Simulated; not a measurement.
# NaH/NaF: band offsets and transmission through a thin layer, part 3 of 5

Aim: the band alignment of NaH/NaF and what a thin layer of the second crystal passes. The lead is NaH rock salt(001) and the layer set into it NaF rock salt(001), on a common net of side 3.422 Å (+0.0 % and +3.0 % against typed lattice constants near PBE's). Layer spacings come from each crystal relaxed along the normal on that net, and the joins take the mean spacing. The first steps treat the bulk crystals alone. PBEsol has lattice constants of its own, so the true strain differs.

PBEsol DFT, plane waves, PAW files (the session's first sound run).

So far. Step 5 (Band edges, strain 0.0297, crystal NaF rock salt(001)): The searched edges give 5.84 eV, as on the mesh. Step 6 (T(E) of the stack, stack NaH 8 / NaF 2, barrier …): At the listed wavevectors the lead's channels close after -0.15 eV and open again at +3.63 eV (grid energies). At +3.83 eV, 0.2 eV over the upper of these grid energies, the mean transmission is 2.2e-4, and at -0.35 eV it is 0.0048.

### Step 7. T(E) of the stack, stack NaH 8 / NaF 3, barrier thickness 6.87 Å

Level of this step: PBEsol DFT, plane waves, PAW files; ballistic transmission by layer matching, the first crystal as both leads.

System of this step: NaH (8) / NaF (3). The cell holds 22 atoms: 8 H, 11 Na and 3 F. Cell: a = 3.422 Å, b = 3.422 Å, c = 25.996 Å, α = 86.2°, β = 86.2°, γ = 90.0°. Regions: 0: NaH, 16 atoms (8 H and 8 Na); 1: NaF, 6 atoms (3 F and 3 Na). The structure's axis is c.

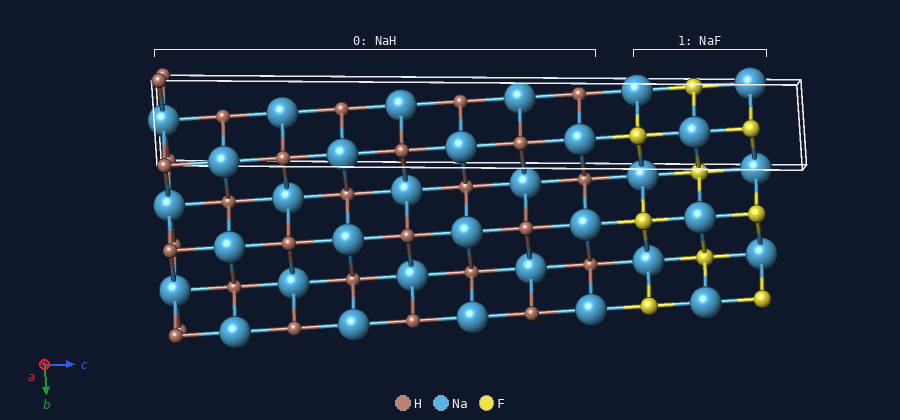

The cell of this step (hydrogen pink, sodium blue, fluorine yellow). 1×3×1 cells are drawn. Some periodic images of atoms are drawn too.

A thicker layer on the same net, with the same lead.

input.yaml

```yaml
crystal:
  lattice:
    - [3.422, 0.0, 0.0]
    - [0.0, 3.422, 0.0]
    - [1.711, 1.711, 25.8830155651]
  atoms:
    - { symbol: H, position: [0.0, 0.0, 0.0] }
    - { symbol: Na, position: [0.5, 0.5, 0.0] }
    - { symbol: H, position: [0.4539659271, 0.4539659271, 0.0920681458] }
    - { symbol: Na, position: [-0.0460340729, -0.0460340729, 0.0920681458] }
    - { symbol: H, position: [-0.0920681458, -0.0920681458, 0.1841362916] }
    - { symbol: Na, position: [0.4079318542, 0.4079318542, 0.1841362916] }
    - { symbol: H, position: [0.3618977813, 0.3618977813, 0.2762044374] }
    - { symbol: Na, position: [-0.1381022187, -0.1381022187, 0.2762044374] }
    - { symbol: H, position: [-0.1841362916, -0.1841362916, 0.3682725832] }
    - { symbol: Na, position: [0.3158637084, 0.3158637084, 0.3682725832] }
    - { symbol: H, position: [0.2698296355, 0.2698296355, 0.460340729] }
    - { symbol: Na, position: [-0.2301703645, -0.2301703645, 0.460340729] }
    - { symbol: H, position: [-0.2762044374, -0.2762044374, 0.5524088747] }
    - { symbol: Na, position: [0.2237955626, 0.2237955626, 0.5524088747] }
    - { symbol: H, position: [0.1777614897, 0.1777614897, 0.6444770205] }
    - { symbol: Na, position: [-0.3222385103, -0.3222385103, 0.6444770205] }
    - { symbol: F, position: [-0.3672101162, -0.3672101162, 0.7344202324] }
    - { symbol: Na, position: [0.1327898838, 0.1327898838, 0.7344202324] }
    - { symbol: F, position: [0.0888807449, 0.0888807449, 0.8222385103] }
    - { symbol: Na, position: [-0.4111192551, -0.4111192551, 0.8222385103] }
    - { symbol: F, position: [-0.4550283941, -0.4550283941, 0.9100567882] }
    - { symbol: Na, position: [0.0449716059, 0.0449716059, 0.9100567882] }
kpoints:
  mp_grid: { grid: [8, 8, 1] }
scf:
  occupations: { method: fixed }
  max_iter: 120
hamiltonian:
  xc: pbesol
output:
  eigenvalues: true
  transmission:
    leads: [[6, 8]]
    kpoints: [[0.0, 0.0], [0.0, 0.5]]
    e_range: [-1.5, 5.6]
    de: 0.09
  write_potential: true
  write_density: true
  volumetric_format: npy
  elf: true
```

Launch:

```sh
> dft run input.yaml --threads 4 --pin off --max-ram 8192MiB --backend cpu --events-out ev --progress --plain --runs-dir out
```

Numbers of over 12 decimals in the logs are rounded to 6 here.

The program printed:

```text
Warning: crystal.symmetry: narrowed to the stabiliser of the k-point mesh — unitary ops 16 → 4; excluded 12 operations that carry a point of the 8×8×1 mesh (shift [0, 0, 0]) off the mesh (the run samples exactly the mesh kpoints.mp_grid names, as under crystal.symmetry.detect: false, and its converged state has the mesh's symmetry, not the crystal's; ε∞, the Born charges and the force constants of a linear response (`dielectric:` by the response, `phonons.method: dfpt`) are averaged over those of the crystal's operations that the state keeps within a tolerance, where `mesh_tensors`, `unaveraged_element` or `gamma_mean_max_change_ev_ang2` stands beside them; [rest of the remark cut]
[...]
Crystal: 22 atoms, lattice volume = 303.092 Å³
Basis set: ecut = 420 eV, 5935 PW (Γ)
Bands: 86, of which v1, the nominal top of the filled ones, is band 64 counted from 1 (63 counted from 0)
Symmetry: 4 space group operations
k-points: 21 of 64
[...]
SCF iter   1: F=—  HF=-18771.993311 eV  |F-HF|=—  |Δ(HF+E_count)|=         —  Δρ=8.27e-3  dr2=1.53e-1  ethr=1.77e-3  ⟨swp⟩=4.9  Hψ=5587  notcnv=0  defer=396
[...]
SCF iter   7: F=-18771.935731 eV  HF=-18771.935731 eV  |F-HF|=8.42e-8  |Δ(HF+E_count)|=   9.19e-7  Δρ=5.24e-6  dr2=4.15e-8  ethr=7.81e-11  ⟨swp⟩=13.7  Hψ=10272  notcnv=0
SCF 1 converged in 7 iterations: F = -18771.935731 eV  dr2 = 4.15e-8
[...]
transmission: 11 of 74 steps passed
transmission: 19 of 74 steps passed
[...]
transmission: 74 of 74 steps passed
SCF converged after 7 iterations
Free energy (F): -18771.935731 eV
[...]
Internal energy: -18771.935731 eV  (E = F + TS)
E sigma→0 (E₀):  -18771.935731 eV
Fermi energy:    1.489704 eV
[...]
--- Band table (eV; the first three rows and the last of 21) ---
  k-point 0: bands = [... 60 lower, -0.4293, 0.1915, 0.7441, 1.2105, 5.0482, 6.0362, 6.3145, 7.3637, ... 18 higher]
  k-point 1: bands = [... 60 lower, -0.2799, 0.3067, 0.8393, 1.2652, 5.3332, 6.2098, 6.4543, 7.2580, ... 18 higher]
  k-point 2: bands = [... 60 lower, 0.0977, 0.5926, 1.0216, 1.3187, 6.0200, 6.5094, 6.5590, 6.6398, ... 18 higher]
  k-point 20: bands = [... 60 lower, 1.4401, 1.4410, 1.4893, 1.4897, 5.9667, 5.9667, 6.1873, 6.1874, ... 18 higher]
--- Transmission ---
  basis      : 101 plane waves across, 37 finite elements along
  points     : 2, as listed
[...]
channels       : 0.000000e0 a spin
[...]
slowest decay  : 0.3259 /Å at (0.0000, 0.0000)
  junction   : crystal 0 to crystal 0, 8.71 to 32.21 Å
    transmission   : 0.000000e0 a spin
[...]
```

Run time: 11 s. Hardware: 4 threads of Arm Neoverse V2, shared host; peak memory 0.95 GiB.

This step gave:

```yaml
free_energy: -18771.9357 eV
fermi_energy: 1.490 eV
gap_on_the_k_mesh: 3.558 eV
potential_step_in_the_lower_lead: 0.2 meV
```

One spin. The transmission, mean over the listed wavevectors by energy, zero at the highest filled level on the SCF mesh:

```
energy (eV)  transmission, mean over the listed wavevectors
     -1.500                                         0.00334
     -0.960                                         0.00163
     -0.510                                          7.3e-4
      0.030                                               0
      0.480                                               0
      1.020                                               0
      1.470                                               0
      2.010                                               0
      2.460                                               0
      3.000                                               0
      3.540                                               0
      3.990                                          4.1e-5
      4.530                                          1.0e-4
      4.980                                           0.318
      5.520                                           0.440
```

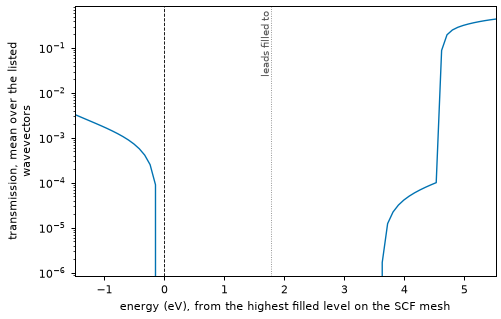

Transmission, mean over the listed wavevectors, plotted against energy.

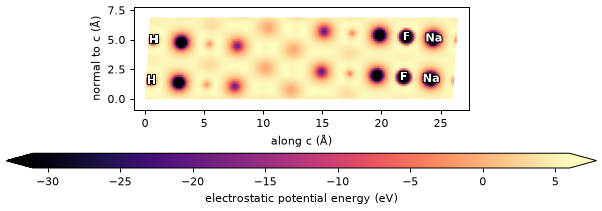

Electrostatic potential energy in the ca plane at fractional y = 0.045, with atoms of H and F and Na within 0.2 Å of it. With pseudopotentials it is smooth inside the atoms' cores, unlike the true potential. The map starts off the cell's origin, so that atoms lie inside it.

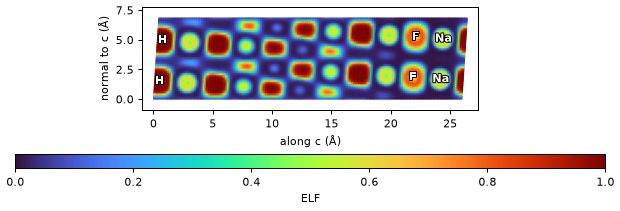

ELF in the ca plane at fractional y = 0.045, with atoms of H and F and Na within 0.2 Å of it. It is the smooth field of the valence electrons, not physical close to the nuclei. The map starts off the cell's origin, so that atoms lie inside it.

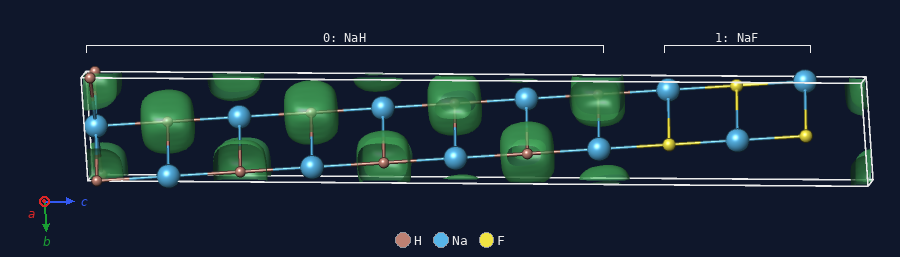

Surface of ELF = 0.85.

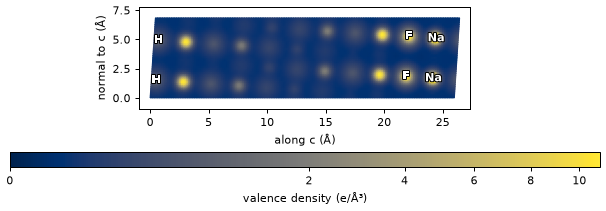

Valence density in the ca plane at fractional y = 0.045, with atoms of H and F and Na within 0.2 Å of it. It is the smooth field of the valence electrons, not physical close to the nuclei. The map starts off the cell's origin, so that atoms lie inside it. The colour scale is stretched toward low values.

At the listed wavevectors the lead's channels close after -0.15 eV and open again at +3.63 eV (grid energies). At +3.83 eV, 0.2 eV over the upper of these grid energies, the mean transmission is 2.5e-5, and at -0.35 eV it is 4.5e-4. In the worse lead the potential repeats within 0.2 meV, which the program lets pass.

### Step 8. Transmission through the layer, stack NaH 8 / NaF 5, barrier thickness 11.42 Å

System of this step: NaH (8) / NaF (5). The cell holds 26 atoms: 8 H, 13 Na and 5 F. Cell: a = 3.422 Å, b = 3.422 Å, c = 30.525 Å, α = 86.8°, β = 86.8°, γ = 90.0°. Regions: 0: NaH, 16 atoms (8 H and 8 Na); 1: NaF, 10 atoms (5 F and 5 Na). The structure's axis is c.

A thicker layer on the same net, with the same lead.

input.yaml

```yaml
crystal:
  lattice:
    - [3.422, 0.0, 0.0]
    - [0.0, 3.422, 0.0]
    - [1.711, 1.711, 30.4290192722]
  atoms:
    - { symbol: H, position: [0.0, 0.0, 0.0] }
    - { symbol: Na, position: [0.5, 0.5, 0.0] }
    - { symbol: H, position: [0.4608432788, 0.4608432788, 0.0783134425] }
    - { symbol: Na, position: [-0.0391567212, -0.0391567212, 0.0783134425] }
    - { symbol: H, position: [-0.0783134425, -0.0783134425, 0.156626885] }
    - { symbol: Na, position: [0.4216865575, 0.4216865575, 0.156626885] }
    - { symbol: H, position: [0.3825298363, 0.3825298363, 0.2349403274] }
    - { symbol: Na, position: [-0.1174701637, -0.1174701637, 0.2349403274] }
    - { symbol: H, position: [-0.156626885, -0.156626885, 0.3132537699] }
    - { symbol: Na, position: [0.343373115, 0.343373115, 0.3132537699] }
    - { symbol: H, position: [0.3042163938, 0.3042163938, 0.3915672124] }
    - { symbol: Na, position: [-0.1957836062, -0.1957836062, 0.3915672124] }
    - { symbol: H, position: [-0.2349403274, -0.2349403274, 0.4698806549] }
    - { symbol: Na, position: [0.2650596726, 0.2650596726, 0.4698806549] }
    - { symbol: H, position: [0.2259029513, 0.2259029513, 0.5481940974] }
    - { symbol: Na, position: [-0.2740970487, -0.2740970487, 0.5481940974] }
    - { symbol: F, position: [-0.3123500323, -0.3123500323, 0.6247000646] }
    - { symbol: Na, position: [0.1876499677, 0.1876499677, 0.6247000646] }
    - { symbol: F, position: [0.1503007217, 0.1503007217, 0.6993985567] }
    - { symbol: Na, position: [-0.3496992783, -0.3496992783, 0.6993985567] }
    - { symbol: F, position: [-0.3870485243, -0.3870485243, 0.7740970487] }
    - { symbol: Na, position: [0.1129514757, 0.1129514757, 0.7740970487] }
    - { symbol: F, position: [0.0756022296, 0.0756022296, 0.8487955407] }
    - { symbol: Na, position: [-0.4243977704, -0.4243977704, 0.8487955407] }
    - { symbol: F, position: [-0.4617470164, -0.4617470164, 0.9234940327] }
    - { symbol: Na, position: [0.0382529836, 0.0382529836, 0.9234940327] }
kpoints:
  mp_grid: { grid: [8, 8, 1] }
scf:
  occupations: { method: fixed }
  max_iter: 120
hamiltonian:
  xc: pbesol
output:
  eigenvalues: true
  transmission:
    leads: [[6, 8]]
    kpoints: [[0.0, 0.0], [0.0, 0.5]]
    e_range: [-1.5, 5.6]
    de: 0.09
  write_potential: true
  write_density: true
  volumetric_format: npy
```

The program printed:

```text
[...]
Crystal: 26 atoms, lattice volume = 356.326 Å³
Basis set: ecut = 420 eV, 6973 PW (Γ)
Bands: 106, of which v1, the nominal top of the filled ones, is band 80 counted from 1 (79 counted from 0)
Symmetry: 4 space group operations
k-points: 21 of 64
[...]
k-point 20: bands = [... 76 lower, 1.6994, 1.6994, 1.7484, 1.7484, 6.2256, 6.2256, 6.4462, 6.4462, ... 22 higher]
--- Transmission ---
  basis      : 101 plane waves across, 42 finite elements along
  points     : 2, as listed
[...]
channels       : 0.000000e0 a spin
[...]
slowest decay  : 0.3233 /Å at (0.0000, 0.0000)
  junction   : crystal 0 to crystal 0, 8.71 to 36.75 Å
    transmission   : 0.000000e0 a spin
[...]
[key lines of the parts left out:]
SCF converged after 7 iterations
Free energy (F): -23329.720454 eV
Fermi energy:    1.748405 eV
```

Wall time 16 s (4 threads); peak memory 1.2 GiB; 60 s of CPU time.

One spin. Transmission, mean over the listed wavevectors against energy, zero at the highest filled level on the SCF mesh:

```
energy (eV)  transmission, mean over the listed wavevectors
     -1.500                                          4.8e-5
     -0.960                                          1.7e-5
     -0.510                                          6.6e-6
      0.030                                               0
      0.480                                               0
      1.020                                               0
      1.470                                               0
      2.010                                               0
      2.460                                               0
      3.000                                               0
      3.540                                               0
      3.990                                          1.2e-8
      4.530                                          4.1e-8
      4.620                                           0.461
      4.980                                           0.358
      5.520                                           0.440
```

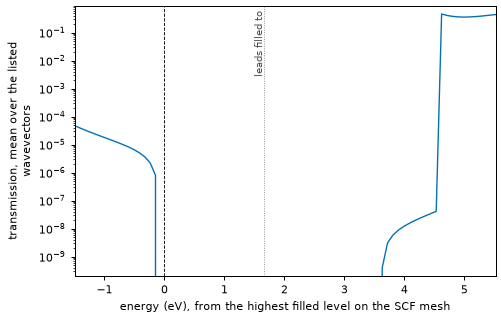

Transmission, mean over the listed wavevectors, plotted against energy.

At the listed wavevectors the lead's channels close after -0.15 eV and open again at +3.63 eV (grid energies). At +3.83 eV, 0.2 eV over the upper of these grid energies, the mean transmission is 6.6e-9, and at -0.35 eV it is 4.0e-6. In the worse lead the potential repeats within 0.4 meV, which the program lets pass.

### Step 9. Transmission through the layer, stack NaH 8 / NaF 7, barrier thickness 15.97 Å

System of this step: NaH (8) / NaF (7). The cell holds 30 atoms: 8 H, 15 Na and 7 F. Its edges and angles: a = 3.422 Å, b = 3.422 Å, c = 35.059 Å, α = 87.2°, β = 87.2°, γ = 90.0°. Regions: 0: NaH, 16 atoms (8 H and 8 Na); 1: NaF, 14 atoms (7 F and 7 Na). The structure's axis is c.

A thicker layer on the same net, with the same lead.

input.yaml

```yaml
crystal:
  lattice:
    - [3.422, 0.0, 0.0]
    - [0.0, 3.422, 0.0]
    - [1.711, 1.711, 34.9750229792]
  atoms:
    - { symbol: H, position: [0.0, 0.0, 0.0] }
    - { symbol: Na, position: [0.5, 0.5, 0.0] }
    - { symbol: H, position: [0.4659328137, 0.4659328137, 0.0681343727] }
    - { symbol: Na, position: [-0.0340671863, -0.0340671863, 0.0681343727] }
    - { symbol: H, position: [-0.0681343727, -0.0681343727, 0.1362687454] }
    - { symbol: Na, position: [0.4318656273, 0.4318656273, 0.1362687454] }
    - { symbol: H, position: [0.397798441, 0.397798441, 0.2044031181] }
    - { symbol: Na, position: [-0.102201559, -0.102201559, 0.2044031181] }
    - { symbol: H, position: [-0.1362687454, -0.1362687454, 0.2725374908] }
    - { symbol: Na, position: [0.3637312546, 0.3637312546, 0.2725374908] }
    - { symbol: H, position: [0.3296640683, 0.3296640683, 0.3406718635] }
    - { symbol: Na, position: [-0.1703359317, -0.1703359317, 0.3406718635] }
    - { symbol: H, position: [-0.2044031181, -0.2044031181, 0.4088062361] }
    - { symbol: Na, position: [0.2955968819, 0.2955968819, 0.4088062361] }
    - { symbol: H, position: [0.2615296956, 0.2615296956, 0.4769406088] }
    - { symbol: Na, position: [-0.2384703044, -0.2384703044, 0.4769406088] }
    - { symbol: F, position: [-0.2717512197, -0.2717512197, 0.5435024394] }
    - { symbol: Na, position: [0.2282487803, 0.2282487803, 0.5435024394] }
    - { symbol: F, position: [0.1957541361, 0.1957541361, 0.6084917277] }
    - { symbol: Na, position: [-0.3042458639, -0.3042458639, 0.6084917277] }
    - { symbol: F, position: [-0.336740508, -0.336740508, 0.6734810161] }
    - { symbol: Na, position: [0.163259492, 0.163259492, 0.6734810161] }
    - { symbol: F, position: [0.1307648478, 0.1307648478, 0.7384703044] }
    - { symbol: Na, position: [-0.3692351522, -0.3692351522, 0.7384703044] }
    - { symbol: F, position: [-0.4017297964, -0.4017297964, 0.8034595928] }
    - { symbol: Na, position: [0.0982702036, 0.0982702036, 0.8034595928] }
    - { symbol: F, position: [0.0657755594, 0.0657755594, 0.8684488811] }
    - { symbol: Na, position: [-0.4342244406, -0.4342244406, 0.8684488811] }
    - { symbol: F, position: [-0.4667190847, -0.4667190847, 0.9334381695] }
    - { symbol: Na, position: [0.0332809153, 0.0332809153, 0.9334381695] }
kpoints:
  mp_grid: { grid: [8, 8, 1] }
scf:
  occupations: { method: fixed }
  max_iter: 120
hamiltonian:
  xc: pbesol
output:
  eigenvalues: true
  dos: { projected: true, e_range: [-5, 7], de: 0.05 }
  transmission:
    leads: [[6, 8]]
    kpoints: [[0.0, 0.0], [0.0, 0.5]]
    e_range: [-1.5, 5.6]
    de: 0.09
  write_potential: true
  write_density: true
  volumetric_format: npy
checkpoint:
  write: b7.run
  compress: false
  write_wavefunctions: false
```

The program printed:

```text
[...]
Crystal: 30 atoms, lattice volume = 409.560 Å³
Basis set: ecut = 420 eV, 7989 PW (Γ)
Bands: 126, of which v1, the nominal top of the filled ones, is band 96 counted from 1 (95 counted from 0)
Symmetry: 4 space group operations
k-points: 21 of 64
[...]
k-point 20: bands = [... 92 lower, 1.8912, 1.8912, 1.9401, 1.9401, 6.4173, 6.4173, 6.6379, 6.6379, ... 26 higher]
--- Transmission ---
  basis      : 101 plane waves across, 48 finite elements along
  points     : 2, as listed
[...]
channels       : 0.000000e0 a spin
[...]
slowest decay  : 0.3233 /Å at (0.0000, 0.0000)
  junction   : crystal 0 to crystal 0, 8.71 to 41.30 Å
    transmission   : 0.000000e0 a spin
[...]
[key lines of the parts left out:]
SCF converged after 7 iterations
Free energy (F): -27887.505182 eV
Fermi energy:    1.940120 eV
```

Elapsed: 23 s, on 4 threads; peak memory 1.6 GiB; 89 s of CPU time.

One spin. The transmission, mean over the listed wavevectors by energy, zero at the highest filled level on the SCF mesh:

```
energy (eV)  transmission, mean over the listed wavevectors
     -1.500                                          6.7e-7
     -0.960                                          1.7e-7
     -0.510                                          6.0e-8
      0.030                                               0
      0.480                                               0
      1.020                                               0
      1.470                                               0
      2.010                                               0
      2.460                                               0
      3.000                                               0
      3.540                                               0
      3.990                                         2.7e-12
      4.530                                         1.5e-11
      4.800                                           0.499
      4.980                                           0.434
      5.520                                           0.440
```

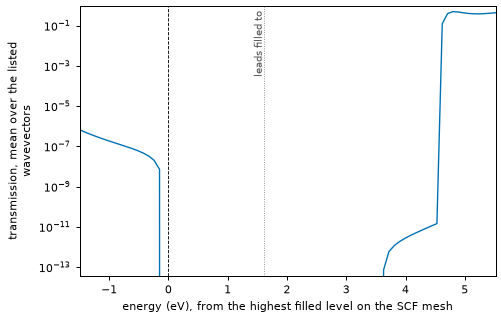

Transmission, mean over the listed wavevectors against energy.

At the listed wavevectors the lead's channels close after -0.15 eV and open again at +3.63 eV (grid energies). At +3.83 eV, 0.2 eV over the upper of these grid energies, the mean transmission is 1.3e-12, and at -0.35 eV it is 3.6e-8. In the worse lead the potential repeats within 0.5 meV, which the program lets pass.

### Step 10. The series together

Times are for 4 threads of Arm Neoverse V2, shared host. The series side by side:

```
no.  barrier thickness (Å)  potential step in the lower lead (meV)   time  memory (GiB)
  1                    4.6                                       0  7.4 s          0.77
  2                   6.87                                     0.2   11 s          0.95
  3                  11.42                                     0.4   16 s           1.2
  4                  15.97                                     0.5   23 s           1.6
```

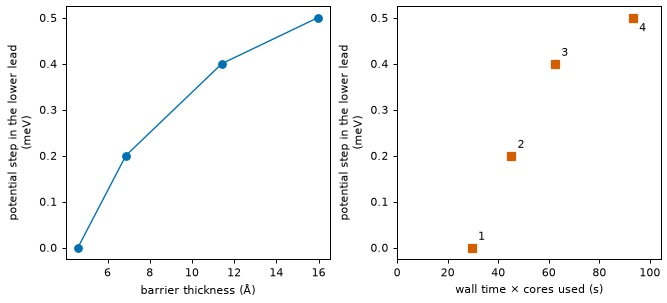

The series as plots; the last panel sets the first result against cost, with the runs numbered as in the table.

The runs together. The transmission, mean over the listed wavevectors by energy, zero at the highest filled level on the SCF mesh:

```
energy (eV)     4.6     6.87   11.42    15.97
      -0.96  0.0160  0.00163  1.7e-5   1.7e-7
       0.03       0        0       0        0
       1.02       0        0       0        0
       2.01       0        0       0        0
       3.00       0        0       0        0
       3.99  3.9e-4   4.1e-5  1.2e-8  2.7e-12
       4.62   0.246   0.0885   0.461    0.124
       4.80   0.487    0.252   0.380    0.499
       4.98   0.501    0.318   0.358    0.434
```

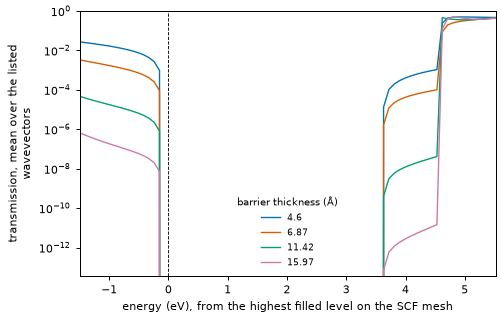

Transmission, mean over the listed wavevectors, plotted against energy.

(Part 3 of 5 ends here.)

[Logs are printed without paths, hosts, clocks, repeated set-up lines and the standing remarks that a program may print on its own settings, such as how far it seeks lower states.]

[Hosts, paths, dates, database ids (printed as entryN), source tags and the programs' standing remarks are cut or masked in the printed files.]
